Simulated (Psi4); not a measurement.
**Single-point calculation of BSiNH2ClF**

System: BSiNH2ClF, SMILES F[Si]1(Cl)BN1.
Method: HF/aug-cc-pVDZ, RHF (Psi4 1.11).

The geometry comes from this level: PBE0-D4/def2-TZVP.

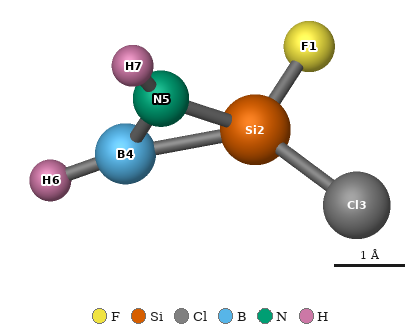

Fig. 1: The structure (ball-and-stick view, seen at a tilt; atoms are numbered from 1 in the order of the input). Bond lengths as drawn: B–H 1.19 Å, B–N 1.40 Å, B–Si 1.90 Å, Cl–Si 2.04 Å, F–Si 1.59 Å, H–N 1.01 Å and N–Si 1.72 Å.

### Key numbers

| quantity | value |
| --- | --- |
| outcome | converged |
| total energy | −928.306876 hartree |
| basis functions | 141 |
| HOMO | −10.46 eV |
| LUMO | 0.90 eV |
| dipole moment | 2.27 D |
| hardware | 1 thread of Intel Xeon (Granite Rapids), 64 GiB of memory available, shared host |
| wall time | 3.3 s |
| peak memory | 0.32 GiB |

### Input file (run.py)
```python
import psi4

psi4.set_memory(1600000000)
psi4.set_num_threads(1)
psi4.set_output_file('output.dat', False)

molecule = psi4.geometry("""
0 1
F     -0.412200    -2.179200    -0.210300
Si    -0.003600    -0.782500     0.428000
Cl     1.448800    -1.240300     1.779600
B     -0.771300     0.907300     0.039600
N      0.347500     0.475500    -0.686800
H     -1.454900     1.876800     0.033100
H      0.906900     0.874400    -1.428900
symmetry c1
""")

options = {'basis': 'aug-cc-pVDZ', 'scf_type': 'df', 'diis': False, 'scf_initial_accelerator': 'none', 'maxiter': 80}
psi4.set_options(options)

result = psi4.energy('hf')
print(f'hf energy: {result:.10f} Eh')
for k, v in sorted(psi4.core.scalar_variables().items()):
    print(f'{k:45s} {v:18.10f}')
```

Launch command:
```bash
python run.py
```

### Output
```
Psi4 1.11 release

   => Loading Basis Set <=

    Name: AUG-CC-PVDZ
    Role: ORBITAL
    Keyword: BASIS

         ---------------------------------------------------------
                                   SCF
                              RHF Reference
                        1 Threads,   1525 MiB Core
         ---------------------------------------------------------

  ==> Geometry <==

    Molecular point group: c1
    Full point group: C1

    Geometry (in Angstrom), charge = 0, multiplicity = 1:

       Center              X                  Y                   Z               Mass
    ------------   -----------------  -----------------  -----------------  -----------------
         F           -0.765990358858    -1.378581208765    -0.757423571241    18.998403162730
         SI          -0.357390358858     0.018118791235    -0.119123571241    27.976926534650
         CL           1.095009641142    -0.439681208765     1.232476428759    34.968852682000
         B           -1.125090358858     1.707918791235    -0.507523571241    11.009305360000
         N           -0.006290358858     1.276118791235    -1.233923571241    14.003074004430
         H           -1.808690358858     2.677418791235    -0.514023571241     1.007825032230
         H            0.553109641142     1.675018791235    -1.976023571241     1.007825032230

  Running in c1 symmetry.

  Rotational constants: A =      0.16928  B =      0.08786  C =      0.06530 [cm^-1]
  Rotational constants: A =   5074.99035  B =   2633.92817  C =   1957.59829 [MHz]
  Nuclear repulsion =  267.535759860645612

  Charge       = 0
  Multiplicity = 1
  Electrons    = 54
  Nalpha       = 27
  Nbeta        = 27

  ==> Algorithm <==

  SCF Algorithm Type is DF.
  DIIS disabled.
  MOM disabled.
  Fractional occupation disabled.
  Guess Type is SAD.
  Energy threshold   = 1.00e-06
  Density threshold  = 1.00e-06
  Integral threshold = 1.00e-12

  ==> Primary Basis <==

  Basis Set: AUG-CC-PVDZ
    Blend: AUG-CC-PVDZ
    Number of shells: 59
    Number of basis functions: 141
    Number of Cartesian functions: 151
    Spherical Harmonics?: true
    Max angular momentum: 2

   => Loading Basis Set <=

    Name: (AUG-CC-PVDZ AUX)
    Role: JKFIT
    Keyword: DF_BASIS_SCF

  ==> Integral Setup <==

  DFHelper Memory: AOs need 0.091 GiB; user supplied 1.118 GiB.
  SCF_SUBTYPE=INCORE selected. In-core MEM_DF algorithm will be used.
  Using in-core AOs.

  ==> MemDFJK: Density-Fitted J/K Matrices <==

    J tasked:                   Yes
    K tasked:                   Yes
    wK tasked:                   No
    Memory [MiB]:              1144
    Algorithm:                 Core
    Schwarz Cutoff:           1E-12
    Mask sparsity (%):       0.2012
    Fitting Condition:        1E-10

   => Auxiliary Basis Set <=

  Basis Set: (AUG-CC-PVDZ AUX)
    Blend: AUG-CC-PVDZ-JKFIT
    Number of shells: 188
    Number of basis functions: 578
    Number of Cartesian functions: 673
    Spherical Harmonics?: true
    Max angular momentum: 3

  Minimum eigenvalue in the overlap matrix is 1.6022530736E-04.
  Reciprocal condition number of the overlap matrix is 1.7561015337E-05.
    Using symmetric orthogonalization.

  ==> Pre-Iterations <==

  SCF Guess: Superposition of Atomic Densities via on-the-fly atomic UHF (no occupation information).

   -------------------------
    Irrep   Nso     Nmo
   -------------------------
     A        141     141
   -------------------------
    Total     141     141
   -------------------------

  ==> Iterations <==

                           Total Energy        Delta E     RMS |[F,P]|

   @DF-RHF iter SAD:  -927.62274446296931   -9.27623e+02   0.00000e+00
   @DF-RHF iter   1:  -928.17766095493528   -5.54916e-01   3.83586e-03
   @DF-RHF iter   2:  -928.26289208435003   -8.52311e-02   2.31105e-03
   @DF-RHF iter   3:  -928.28783424568462   -2.49422e-02   1.56826e-03
   @DF-RHF iter   4:  -928.29803479077475   -1.02005e-02   1.04663e-03
   @DF-RHF iter   5:  -928.30274917868792   -4.71439e-03   7.22841e-04
   @DF-RHF iter   6:  -928.30492222465045   -2.17305e-03   4.89822e-04
   @DF-RHF iter   7:  -928.30595147242070   -1.02925e-03   3.38566e-04
   @DF-RHF iter   8:  -928.30643507845753   -4.83606e-04   2.31541e-04
   @DF-RHF iter   9:  -928.30666542353765   -2.30345e-04   1.60314e-04
   @DF-RHF iter  10:  -928.30677486641378   -1.09443e-04   1.10413e-04
   @DF-RHF iter  11:  -928.30682730698857   -5.24406e-05   7.66429e-05
   @DF-RHF iter  12:  -928.30685244496794   -2.51380e-05   5.30789e-05
   @DF-RHF iter  13:  -928.30686456400588   -1.21190e-05   3.69466e-05
   @DF-RHF iter  14:  -928.30687041580643   -5.85180e-06   2.56980e-05
   @DF-RHF iter  15:  -928.30687325287749   -2.83707e-06   1.79342e-05
   @DF-RHF iter  16:  -928.30687463093022   -1.37805e-06   1.25158e-05
   @DF-RHF iter  17:  -928.30687530228954   -6.71359e-07   8.75429e-06
   @DF-RHF iter  18:  -928.30687562995706   -3.27668e-07   6.12512e-06
   @DF-RHF iter  19:  -928.30687579023527   -1.60278e-07   4.29224e-06
   @DF-RHF iter  20:  -928.30687586876218   -7.85269e-08   3.00902e-06
   @DF-RHF iter  21:  -928.30687590729701   -3.85348e-08   2.11173e-06
   @DF-RHF iter  22:  -928.30687592623519   -1.89382e-08   1.48258e-06
   @DF-RHF iter  23:  -928.30687593555263   -9.31743e-09   1.04166e-06
   @DF-RHF iter  24:  -928.30687594014216   -4.58954e-09   7.32119e-07
  Energy and wave function converged.

  ==> Post-Iterations <==

    Orbital Energies [Eh]
    ---------------------

    Doubly Occupied:

       1A   -104.839163     2A    -68.886177     3A    -26.312865
       4A    -15.587515     5A    -10.567744     6A     -8.034989
       7A     -8.032375     8A     -8.032306     9A     -7.640632
      10A     -6.222550    11A     -4.330928    12A     -4.329856
      13A     -4.328008    14A     -1.608764    15A     -1.196781
      16A     -1.110521    17A     -0.805494    18A     -0.748525
      19A     -0.682584    20A     -0.680735    21A     -0.641755
      22A     -0.588523    23A     -0.523524    24A     -0.495636
      25A     -0.490609    26A     -0.459728    27A     -0.384390

    Virtual:

      28A      0.032943    29A      0.043931    30A      0.048684
      31A      0.050531    32A      0.069660    33A      0.076357
      34A      0.077632    35A      0.094477    36A      0.110655
      37A      0.118497    38A      0.131251    39A      0.145063
      40A      0.155354    41A      0.159571    42A      0.167472
      43A      0.184945    44A      0.195616    45A      0.220229
      46A      0.225543    47A      0.236743    48A      0.244592
      49A      0.257267    50A      0.281398    51A      0.288957
      52A      0.308791    53A      0.323053    54A      0.327499
      55A      0.339272    56A      0.342742    57A      0.351463
      58A      0.370556    59A      0.386598    60A      0.393117
      61A      0.399267    62A      0.411212    63A      0.415116
      64A      0.450132    65A      0.469601    66A      0.481377
      67A      0.491425    68A      0.528841    69A      0.537372
      70A      0.547796    71A      0.566583    72A      0.573391
      73A      0.577207    74A      0.612254    75A      0.625701
      76A      0.642809    77A      0.653368    78A      0.660734
      79A      0.683341    80A      0.697080    81A      0.704507
      82A      0.735601    83A      0.770161    84A      0.788510
      85A      0.805362    86A      0.844599    87A      0.879293
      88A      0.951142    89A      0.967286    90A      0.989332
      91A      1.009622    92A      1.023544    93A      1.073637
      94A      1.114568    95A      1.133556    96A      1.153420
      97A      1.177284    98A      1.201988    99A      1.252314
     100A      1.259144   101A      1.321325   102A      1.339327
     103A      1.399184   104A      1.429576   105A      1.448976
     106A      1.462517   107A      1.488635   108A      1.496676
     109A      1.516234   110A      1.536915   111A      1.579420
     112A      1.598747   113A      1.618232   114A      1.648141
     115A      1.674364   116A      1.737671   117A      1.804700
     118A      1.831631   119A      1.878615   120A      1.954385
     121A      2.086007   122A      2.102603   123A      2.178523
     124A      2.214244   125A      2.260163   126A      2.326966
     127A      2.392488   128A      2.545717   129A      2.606299
     130A      2.670711   131A      2.711776   132A      2.820586
     133A      2.948512   134A      3.109501   135A      3.252007
     136A      3.550795   137A      4.925890   138A      4.945370
     139A      5.003265   140A      5.053626   141A      5.092510

    Final Occupation by Irrep:
              A
    DOCC [    27 ]
    NA   [    27 ]
    NB   [    27 ]

  @DF-RHF Final Energy:  -928.30687594014216

   => Energetics <=

    Nuclear Repulsion Energy =            267.5357598606456122
    One-Electron Energy =               -1816.5599189032579943
    Two-Electron Energy =                 620.7172831024702191
    Total Energy =                       -928.3068759401421630

Computation Completed

Properties will be evaluated at   0.000000,   0.000000,   0.000000 [a0]

Properties computed using the SCF density matrix

 Multipole Moments:

 ------------------------------------------------------------------------------------
     Multipole            Electronic (a.u.)      Nuclear  (a.u.)        Total (a.u.)
 ------------------------------------------------------------------------------------

 L = 1.  Multiply by 2.5417464519 to convert [e a0] to [Debye]
 Dipole X            :          0.4468921           -0.3917013            0.0551908
 Dipole Y            :         -3.3821580            4.1511892            0.7690313
 Dipole Z            :          1.8138903           -2.2630847           -0.4491944
 Magnitude           :                                                    0.8923176

 ------------------------------------------------------------------------------------

	total time  =          3 seconds =       0.05 minutes
```

### Standard output
```
hf energy: -928.3068759401 Eh
CURRENT ENERGY                                   -928.3068759401
CURRENT REFERENCE ENERGY                         -928.3068759401
DD SOLVATION ENERGY                                 0.0000000000
HF KINETIC ENERGY                                 928.1789479146
HF POTENTIAL ENERGY                             -1856.4858238548
HF TOTAL ENERGY                                  -928.3068759401
HF VIRIAL RATIO                                     2.0001378269
NUCLEAR REPULSION ENERGY                          267.5357598606
ONE-ELECTRON ENERGY                             -1816.5599189033
PCM POLARIZATION ENERGY                             0.0000000000
PE ENERGY                                           0.0000000000
SCF ITERATION ENERGY                             -928.3068759401
SCF ITERATIONS                                     24.0000000000
SCF TOTAL ENERGY                                 -928.3068759401
TWO-ELECTRON ENERGY                               620.7172831025
```

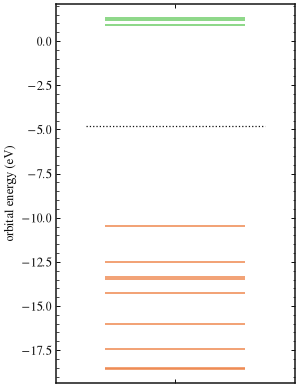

Fig. 2: Orbital energies near the frontier; the dotted line parts filled from empty levels, and levels within 0.02 eV of each other stand side by side. Highest filled −10.46 eV, lowest empty 0.90 eV, 11.36 eV apart.
